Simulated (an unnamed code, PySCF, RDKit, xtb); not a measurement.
# C2H8MgN2: ranking a sample of isomers, part 2 of 2

Which of a sample of isomers of C2H8MgN2 is the most stable in the gas at 298.15 K, and what are its properties? The sample is small against all isomers, and the most stable one of this formula need not be in it. One structure proposed beforehand is put among the starts (marked given), to see whether the search confirms or beats it.

xtb, the unnamed code and PySCF; isolated molecules. The steps go on from the part before.

## (12) Putting it together

Energies in kcal/mol from c822b; G adds the thermal terms to the CCSD(T)/def2-SVP + MP2/def2-TZVPP - MP2/def2-SVP energy. The columns left of the relaxed level are at the tight-binding geometries.

```
label                      SMILES     spin  GFN2-xTB  HF/STO-3G  r2SCAN-D4/def2-SVP  PBE0-D4/def2-SVP  HF/def2-SVP  MP2/def2-SVP  CCSD(T)/def2-SVP + MP2/def2-TZVPP - MP2/def2-SVP     G  share at equilibrium     T1
c822b            C[N](C)[Mg][NH2]  singlet       0.0        0.0                 0.0               0.0          0.0           0.0                                               0.0   0.0               100.0 %  0.012
 c367  [CH3][N]1[NH2][Mg]1[CH3] ‡  singlet      23.8       12.8                16.2              25.7         30.2          29.4                                              28.4  27.9               < 0.1 %  0.011
```

‡ marks the bonded skeleton alone, with all bonds drawn single: no Lewis structure was assigned that passes a check against the bond lengths.

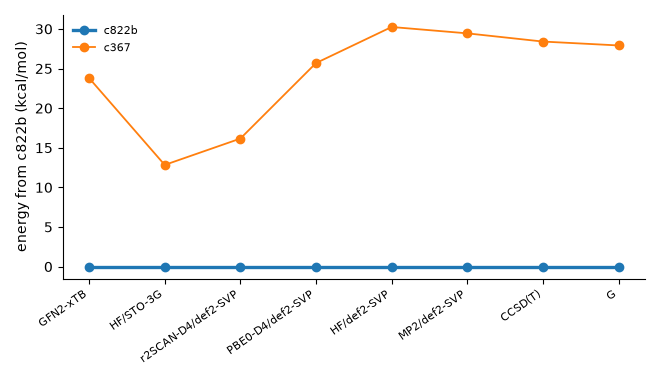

The finalists at each level, measured from c822b.

Lowest found: c822b, `C[N](C)[Mg][NH2]`, a singlet. Bond lengths: C1–N4 1.437 Å, C2–N4 1.437 Å, Mg3–N4 1.909 Å, Mg3–N5 1.890 Å, C1–H6 1.113 Å, C1–H7 1.113 Å, C1–H8 1.105 Å, C2–H9 1.105 Å, C2–H10 1.113 Å, C2–H11 1.113 Å, N5–H12 1.016 Å, N5–H13 1.016 Å. Some angles: C1–N4–C2 111.3°, C1–N4–Mg3 124.4°, C2–N4–Mg3 124.4°, N4–Mg3–N5 180.0°, N4–C1–H6 112.8°, N4–C1–H7 112.8°, N4–C1–H8 111.8°, N4–C2–H9 111.8°, N4–C2–H10 112.8°, N4–C2–H11 112.8°.

```xyz
13

C     1.1691    0.3966   -3.1725
C     1.3656   -0.0109   -0.8442
Mg   -1.1407    1.3884   -1.5960
N     0.5494    0.5489   -1.8855
N    -2.8136    2.2192   -1.3098
H     1.3489   -0.6687   -3.4404
H     2.1606    0.8987   -3.2351
H     0.5480    0.8240   -3.9799
H     0.8963    0.1011    0.1496
H     2.3679    0.4687   -0.7779
H     1.5563   -1.0985   -0.9845
H    -3.7228    1.7660   -1.3091
H    -2.9770    3.2051   -1.1269
```

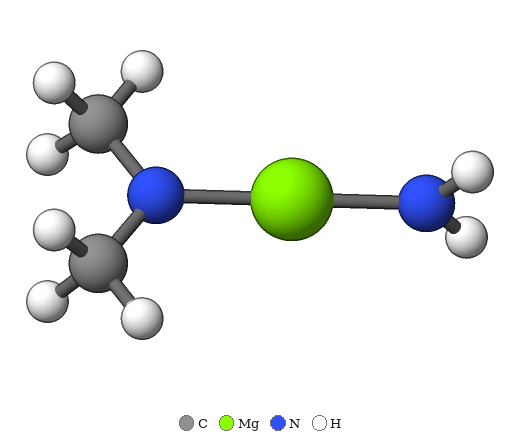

The lowest structure found, seen from a chosen angle (carbon grey, magnesium green, nitrogen blue, hydrogen white).

## (13) Density, orbitals and dipole (PBE0/def2-TZVPD)

input.yaml reads:

```yaml
crystal:
  periodic: [false, false, false]
  atoms:
    - {symbol: C, position_ang: [1.169113, 0.396643, -3.172522]}
    - {symbol: C, position_ang: [1.365569, -0.010868, -0.844194]}
    - {symbol: Mg, position_ang: [-1.140711, 1.388354, -1.596019]}
    - {symbol: N, position_ang: [0.549413, 0.548911, -1.885469]}
    - {symbol: N, position_ang: [-2.813641, 2.219242, -1.309777]}
    - {symbol: H, position_ang: [1.348946, -0.668655, -3.440415]}
    - {symbol: H, position_ang: [2.160576, 0.898679, -3.235142]}
    - {symbol: H, position_ang: [0.547964, 0.824006, -3.979904]}
    - {symbol: H, position_ang: [0.896348, 0.101144, 0.149593]}
    - {symbol: H, position_ang: [2.367869, 0.468691, -0.777934]}
    - {symbol: H, position_ang: [1.556252, -1.098488, -0.984469]}
    - {symbol: H, position_ang: [-3.722783, 1.765995, -1.309087]}
    - {symbol: H, position_ang: [-2.977025, 3.205067, -1.126920]}
basis:
  gaussian: {orbitals: def2-TZVPD}
hamiltonian: {xc: {name: PBE0}}
output: {forces: true, orbitals: {seedname: orbitals}}
```

Command:

```console
$ dft run input.yaml --threads 2 --pin off --max-ram 5220MiB --events-out events.jsonl --progress --plain --runs-dir runs
```

Standard output, cut to the lines that bear on the results:

```text
Warning: RAYON_NUM_THREADS=2 ignored (pool sized by the plan → 2); use --threads N
Functional definition: PBE0
  name "PBE0"
[...]
1422 factors; their error is unknown
[...]
mean field -10622.36518520 eV, -390.3647204585 hartree, gradient 1.9e-5 eV, S^2 0.000000; 0 other end points of the search recorded, 0 dependent functions left out
[...]
reference -10622.36523758 eV, -390.3647223834 hartree; 23, 23 occupied and 232, 232 virtual orbitals, 1422 factors
[...]
Atom 8 at     0.896348     0.101144     0.149593 Å, force     0.101197    -0.018981    -0.252182 eV/Å
Atom 9 at     2.367869     0.468691    -0.777934 Å, force    -0.235722    -0.090888    -0.031705 eV/Å
Atom 10 at     1.556252    -1.098488    -0.984469 Å, force    -0.060999     0.246837     0.012927 eV/Å
Atom 11 at    -3.722783     1.765995    -1.309087 Å, force     0.253670     0.128968     0.000077 eV/Å
Atom 12 at    -2.977025     3.205067    -1.126920 Å, force     0.043776    -0.276858    -0.051000 eV/Å
Dipole moment:    -0.108805     0.054048     0.018736 e Å
```

It took 6.6 s on 2 threads of Intel Xeon Platinum 8488C (Sapphire Rapids), shared host; peak memory 0.76 GiB.

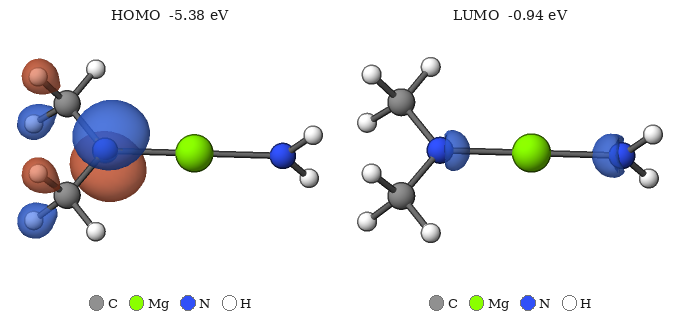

Frontier orbitals of this run, surfaces at ±0.2 Å^-3/2.

## (14) Electronic excitations (TD-PBE0/def2-SVPD)

An in-house driver calls PySCF's response routines at TD-PBE0/def2-SVPD; it has no typed input.

Standard output:

```text
coarse grid: 10880 points
cycle   1  E = -389.9458229461  dE =  1.768e-01  |g| = 6.806e-01  |ddm| = 4.793e+00
cycle   2  E = -389.7154360409  dE =  2.304e-01  |g| = 1.179e+00  |ddm| = 2.070e+00
cycle   3  E = -390.0617961738  dE = -3.464e-01  |g| = 6.092e-02  |ddm| = 1.294e+00
cycle   4  E = -390.0623830082  dE = -5.868e-04  |g| = 3.490e-02  |ddm| = 1.204e-01
cycle   5  E = -390.0626359533  dE = -2.529e-04  |g| = 9.848e-03  |ddm| = 4.819e-02
cycle   6  E = -390.0626552921  dE = -1.934e-05  |g| = 3.239e-03  |ddm| = 1.372e-02
cycle   7  E = -390.0626578820  dE = -2.590e-06  |g| = 6.148e-04  |ddm| = 4.280e-03
final grid: 98912 points
cycle   8  E = -390.0973468514  dE = -1.978e-05  |g| = 8.428e-03  |ddm| = 5.866e-02
cycle   9  E = -390.0973251655  dE =  2.169e-05  |g| = 1.278e-02  |ddm| = 2.186e-02
cycle  10  E = -390.0973645094  dE = -3.934e-05  |g| = 1.180e-03  |ddm| = 1.234e-02
cycle  11  E = -390.0973648131  dE = -3.037e-07  |g| = 1.858e-04  |ddm| = 1.196e-03
cycle  12  E = -390.0973648196  dE = -6.553e-09  |g| = 7.171e-05  |ddm| = 3.731e-04
cycle  13  E = -390.0973648206  dE = -9.870e-10  |g| = 3.515e-05  |ddm| = 1.149e-04
cycle  14  E = -390.0973648209  dE = -2.958e-10  |g| = 4.141e-06  |ddm| = 4.384e-05
converged SCF energy = -390.0973648209

Static polarisability (au): isotropic 70.035, principal 59.050 69.069 81.987

Singlet excitations
state   eV       nm        f      main configurations
  1   3.3234    373.1   0.01645   H->L 0.98
  2   4.1874    296.1   0.05875   H-1->L 0.99
  3   4.4849    276.4   0.00001   H->L+2 0.97
  4   4.5651    271.6   0.06645   H->L+1 0.98
  5   5.0195    247.0   0.00921   H->L+3 0.94
  6   5.2768    235.0   0.00000   H-1->L+1 0.97
  7   5.7236    216.6   0.02371   H-1->L+2 0.95
  8   5.8431    212.2   0.01308   H-1->L+3 0.91

Triplet excitations (Tamm-Dancoff, eV): 3.1112 3.8400 4.1304
```

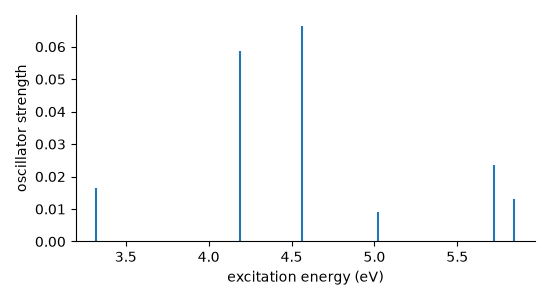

Vertical excitations as sticks.

The roots found:

```
excited state  energy (eV)  strength
            1        3.323    0.0164
            2        4.187    0.0587
            3        4.485    0.0000
            4        4.565    0.0664
            5        5.019    0.0092
            6        5.277    0.0000
            7        5.724    0.0237
            8        5.843    0.0131
```

## (15) NMR shieldings (GIAO PBE0/pcSseg-1)

An in-house driver calls PySCF's response routines at GIAO PBE0/pcSseg-1; it has no typed input.

Standard output:

```text
coarse grid: 10880 points
cycle   1  E = -390.0997534002  dE =  2.320e-01  |g| = 7.136e-01  |ddm| = 3.204e+00
cycle   2  E = -389.9290168222  dE =  1.707e-01  |g| = 1.117e+00  |ddm| = 1.516e+00
cycle   3  E = -390.2206219001  dE = -2.916e-01  |g| = 6.139e-02  |ddm| = 9.695e-01
cycle   4  E = -390.2210918038  dE = -4.699e-04  |g| = 3.837e-02  |ddm| = 5.782e-02
cycle   5  E = -390.2213777042  dE = -2.859e-04  |g| = 9.407e-03  |ddm| = 3.102e-02
cycle   6  E = -390.2213956731  dE = -1.797e-05  |g| = 2.757e-03  |ddm| = 9.490e-03
cycle   7  E = -390.2213974910  dE = -1.818e-06  |g| = 3.701e-04  |ddm| = 2.348e-03
final grid: 98912 points
cycle   8  E = -390.2469341500  dE = -1.744e-05  |g| = 8.773e-03  |ddm| = 1.704e-02
cycle   9  E = -390.2469178318  dE =  1.632e-05  |g| = 1.225e-02  |ddm| = 1.643e-02
cycle  10  E = -390.2469518158  dE = -3.398e-05  |g| = 1.063e-03  |ddm| = 9.627e-03
cycle  11  E = -390.2469520361  dE = -2.203e-07  |g| = 2.137e-04  |ddm| = 7.248e-04
cycle  12  E = -390.2469520444  dE = -8.279e-09  |g| = 6.121e-05  |ddm| = 1.690e-04
cycle  13  E = -390.2469520450  dE = -5.801e-10  |g| = 3.324e-05  |ddm| = 7.251e-05
cycle  14  E = -390.2469520452  dE = -2.511e-10  |g| = 2.142e-06  |ddm| = 2.629e-05
converged SCF energy = -390.2469520452

GIAO shielding tensors (ppm)
atom      isotropic    diamagn.    paramagn.     s11        s22        s33       span
  0 C      137.497     237.661    -100.163    111.071    119.612    181.809     70.738
  1 C      137.496     244.997    -107.501    111.070    119.609    181.811     70.741
  2 Mg     478.099     712.599    -234.500    375.079    401.562    657.656    282.577
  3 N      253.413     328.605     -75.192    233.367    242.850    284.023     50.655
  4 N      306.013     318.959     -12.946    262.156    303.960    351.921     89.765
  5 H       28.703      26.852       1.851     24.166     26.594     35.348     11.182
  6 H       28.701      26.370       2.331     24.162     26.594     35.348     11.186
  7 H       28.490      27.562       0.928     23.675     26.897     34.898     11.224
  8 H       28.490      31.478      -2.988     23.675     26.896     34.898     11.224
  9 H       28.701      30.036      -1.335     24.162     26.593     35.348     11.187
 10 H       28.703      30.517      -1.814     24.166     26.596     35.347     11.182
 11 H       33.148      31.368       1.780     25.279     27.835     46.329     21.050
 12 H       33.147      31.121       2.026     25.279     27.835     46.328     21.049
```

Isotropic shieldings (absolute, not shifts):

```
atoms  shielding (ppm)
   C1            137.5
   C2            137.5
  Mg3            478.1
   N4            253.4
   N5            306.0
   H6            28.70
   H7            28.70
   H8            28.49
   H9            28.49
  H10            28.70
  H11            28.70
  H12            33.15
  H13            33.15
```

## (16) The cation at the same geometry (PBE0/def2-TZVPD)

input.yaml reads:

```yaml
crystal:
  periodic: [false, false, false]
  atoms:
    - symbol: C
      position_ang: [1.169113, 0.396643, -3.172522]
    - symbol: C
      position_ang: [1.365569, -0.010868, -0.844194]
    - symbol: Mg
      position_ang: [-1.140711, 1.388354, -1.596019]
    - symbol: "N"
      position_ang: [0.549413, 0.548911, -1.885469]
    - symbol: "N"
      position_ang: [-2.813641, 2.219242, -1.309777]
    - symbol: H
      position_ang: [1.348946, -0.668655, -3.440415]
    - symbol: H
      position_ang: [2.160576, 0.898679, -3.235142]
    - symbol: H
      position_ang: [0.547964, 0.824006, -3.979904]
    - symbol: H
      position_ang: [0.896348, 0.101144, 0.149593]
    - symbol: H
      position_ang: [2.367869, 0.468691, -0.777934]
    - symbol: H
      position_ang: [1.556252, -1.098488, -0.984469]
    - symbol: H
      position_ang: [-3.722783, 1.765995, -1.309087]
    - symbol: H
      position_ang: [-2.977025, 3.205067, -1.126920]
basis:
  gaussian: {orbitals: def2-TZVPD}
total_charge: 1
magnetization: {spin_polarized: true, initial_magnetization: 1}
hamiltonian: {xc: pbe0}
```

Command:

```console
$ dft run input.yaml --threads 2 --pin off --max-ram 5220MiB --events-out events.jsonl --progress --plain --runs-dir runs
```

Standard output, cut to the lines that bear on the results:

```text
Warning: RAYON_NUM_THREADS=2 ignored (pool sized by the plan → 2); use --threads N
[... 2 set-up lines as earlier in the session ...]
[...]
1422 factors; their error is unknown
[...]
mean field -10615.04470807 eV, -390.0956978858 hartree, gradient 1.0e-5 eV, S^2 0.756870; 3 other end points of the search recorded, 0 dependent functions left out
reference -10615.04475762 eV, -390.0956997067 hartree; 23, 22 occupied and 232, 233 virtual orbitals, 1422 factors
Total energy: -10615.04475762 eV, -390.0956997067 hartree
```

It took 24 s on 2 threads of Intel Xeon Platinum 8488C (Sapphire Rapids), shared host; peak memory 0.9 GiB.

Difference from the parent: 7.32 eV.

## (17) The anion at the same geometry (PBE0/def2-TZVPD)

input.yaml reads:

```yaml
crystal:
  periodic: [false, false, false]
  atoms:
    - {symbol: C, position_ang: [1.169113, 0.396643, -3.172522]}
    - {symbol: C, position_ang: [1.365569, -0.010868, -0.844194]}
    - {symbol: Mg, position_ang: [-1.140711, 1.388354, -1.596019]}
    - {symbol: N, position_ang: [0.549413, 0.548911, -1.885469]}
    - {symbol: "N", position_ang: [-2.813641, 2.219242, -1.309777]}
    - {symbol: H, position_ang: [1.348946, -0.668655, -3.440415]}
    - {symbol: H, position_ang: [2.160576, 0.898679, -3.235142]}
    - {symbol: H, position_ang: [0.547964, 0.824006, -3.979904]}
    - {symbol: H, position_ang: [0.896348, 0.101144, 0.149593]}
    - {symbol: H, position_ang: [2.367869, 0.468691, -0.777934]}
    - {symbol: H, position_ang: [1.556252, -1.098488, -0.984469]}
    - {symbol: H, position_ang: [-3.722783, 1.765995, -1.309087]}
    - {symbol: H, position_ang: [-2.977025, 3.205067, -1.126920]}
basis:
  gaussian:
    orbitals: def2-TZVPD
total_charge: -1
magnetization:
  spin_polarized: true
  initial_magnetization: 1
hamiltonian:
  xc: pbe0
scf:
  lower_state_search: off
```

Command:

```console
$ dft run input.yaml --threads 2 --pin off --max-ram 5220MiB --events-out events.jsonl --progress --plain --runs-dir runs
```

Standard output, cut to the lines that bear on the results:

```text
Warning: RAYON_NUM_THREADS=2 ignored (pool sized by the plan → 2); use --threads N
[... 2 set-up lines as earlier in the session ...]
[...]
1422 factors; their error is unknown
[...]
mean field -10622.19299670 eV, -390.3583926476 hartree, gradient 3.7e-6 eV, S^2 0.752113; 0 other end points of the search recorded, 0 dependent functions left out
reference -10622.19304819 eV, -390.3583945401 hartree; 24, 23 occupied and 231, 232 virtual orbitals, 1422 factors
Total energy: -10622.19304819 eV, -390.3583945401 hartree
Checks for a lower state left out: stability, starts, cluster_reference, orbital_swaps, neighbouring_geometries, increment
```

It took 6.9 s on 2 threads of Intel Xeon Platinum 8488C (Sapphire Rapids), shared host; peak memory 0.81 GiB.

Parent less the species with the added electron: -0.17 eV. The extra electron isn't bound at this geometry, so the number measures the basis, not the molecule.

## (18) The triplet at the same geometry (PBE0/def2-TZVPD)

input.yaml: that of step 17 with these lines changed.

```diff
@@ -6,4 +6,4 @@
     - {symbol: Mg, position_ang: [-1.140711, 1.388354, -1.596019]}
-    - {symbol: N, position_ang: [0.549413, 0.548911, -1.885469]}
-    - {symbol: "N", position_ang: [-2.813641, 2.219242, -1.309777]}
+    - {symbol: "N", position_ang: [0.549413, 0.548911, -1.885469]}
+    - {symbol: N, position_ang: [-2.813641, 2.219242, -1.309777]}
     - {symbol: H, position_ang: [1.348946, -0.668655, -3.440415]}
@@ -19,9 +19,6 @@
     orbitals: def2-TZVPD
-total_charge: -1
 magnetization:
   spin_polarized: true
-  initial_magnetization: 1
+  initial_magnetization: 2
 hamiltonian:
-  xc: pbe0
-scf:
-  lower_state_search: off
+  xc: {name: PBE0}
```

Command:

```console
$ dft run input.yaml --threads 2 --pin off --max-ram 5220MiB --events-out events.jsonl --progress --plain --runs-dir runs
```

Standard output, cut to the lines that bear on the results:

```text
Warning: RAYON_NUM_THREADS=2 ignored (pool sized by the plan → 2); use --threads N
[... 2 set-up lines as earlier in the session ...]
[...]
1422 factors; their error is unknown
[...]
mean field -10619.23849994 eV, -390.2498168944 hartree, gradient 2.5e-6 eV, S^2 2.006752; 5 other end points of the search recorded, 0 dependent functions left out
reference -10619.23855752 eV, -390.2498190106 hartree; 24, 22 occupied and 231, 233 virtual orbitals, 1422 factors
Total energy: -10619.23855752 eV, -390.2498190106 hartree
```

It took 43 s on 2 threads of Intel Xeon Platinum 8488C (Sapphire Rapids), shared host; peak memory 1.2 GiB.

It lies 3.13 eV above the singlet.

## (19) Summary of results

This closing draws on all 2 parts.

| quantity | value |
| --- | --- |
| lowest structure found | C[N](C)[Mg][NH2], singlet |
| next finalist | [CH3][N]1[NH2][Mg]1[CH3] ‡, singlet, 27.9 kcal/mol higher in G |
| share at equilibrium, among the finalists | 100.0 % |
| funnel | 8 starts, 5 minima at GFN2-xTB, 7 screening runs, 3 relaxed, 2 ranked |
| dipole moment (PBE0/def2-TZVPD) | 0.59 D |
| HOMO energy (PBE0/def2-TZVPD) | -5.38 eV |
| LUMO energy (PBE0/def2-TZVPD) | -0.94 eV |
| HOMO–LUMO gap (PBE0/def2-TZVPD) | 4.44 eV |
| lowest excitation (TD-PBE0/def2-SVPD) | 3.32 eV (f = 0.016) |
| strongest of the states computed, same level | 4.57 eV (f = 0.066) |
| lowest triplet excitation, same level, Tamm-Dancoff | 3.11 eV |
| vertical ionisation energy | 7.32 eV |
| vertical electron affinity | -0.17 eV (unbound: the value depends on the basis) |
| vertical triplet less singlet | +3.13 eV |

What this shows: The lowest structure found is `C[N](C)[Mg][NH2]`. Among the finalists first place is clear (27.9 kcal/mol); structures outside the list aren't covered. GFN2-xTB, HF/STO-3G, r2SCAN-D4/def2-SVP, PBE0-D4/def2-SVP, HF/def2-SVP and MP2/def2-SVP already put its bonding pattern lowest among the structures in one piece. The structure proposed beforehand is the winner. Lowest found is not proven lowest: the search is finite, and each finalist counts with one conformer. Only 1 drawn pattern was tried, so whole families of isomers are missing, and the result ranks this sample alone. Bonds to the alkali or alkaline-earth atom are largely ionic, and its place along soft bends is ill-defined. The lowest isomer need not be the one that is made and kept in a bottle, which depends on barriers.

‡ marks the bonded skeleton alone, with all bonds drawn single: no Lewis structure was assigned that passes a check against the bond lengths.
